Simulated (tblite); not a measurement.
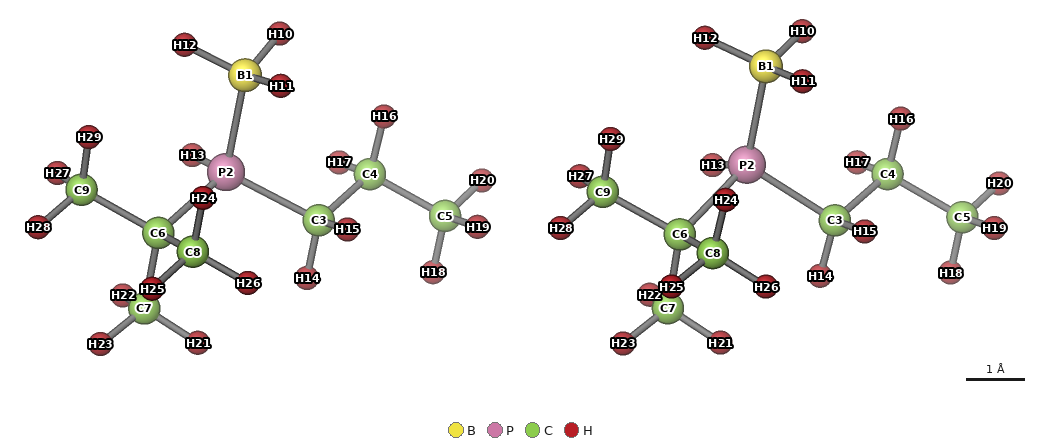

Two geometries of C7H20BP, drawn at one scale. One is the start of a relaxation, the other its converged end. A ball-and-stick model, seen from a free direction.

Computed with GFN2-xTB geometry optimisation, gas phase in tblite. 

### Which of the two is the end point?

The right one is the relaxed one. The largest move after the best rigid fit is that of H13, 0.19 Å. Largest moves by element: H 0.19 Å, B 0.16 Å, P 0.16 Å, C 0.07 Å. Among the contacts that change: P2–C6 1.837 → 1.875 Å, C4–H16 1.127 → 1.091 Å, C5–H18 1.111 → 1.088 Å, C3–H14 1.115 → 1.093 Å. Among the angles between lasting bonds that change: B1–P2–H13 106.9° → 117.7°, C6–P2–H13 108.3° → 98.2°, C3–P2–H13 108.3° → 99.0°. After 54 geometry steps the energy has fallen by 43.9 kJ/mol.

Time and hardware: the GFN2-xTB geometry optimisation behind this (29 atoms in its input) needed 0.62 s on one thread of Intel Xeon Platinum 8488C, with a peak memory of 0.18 GiB. The host was shared with other jobs, which can slow a run.
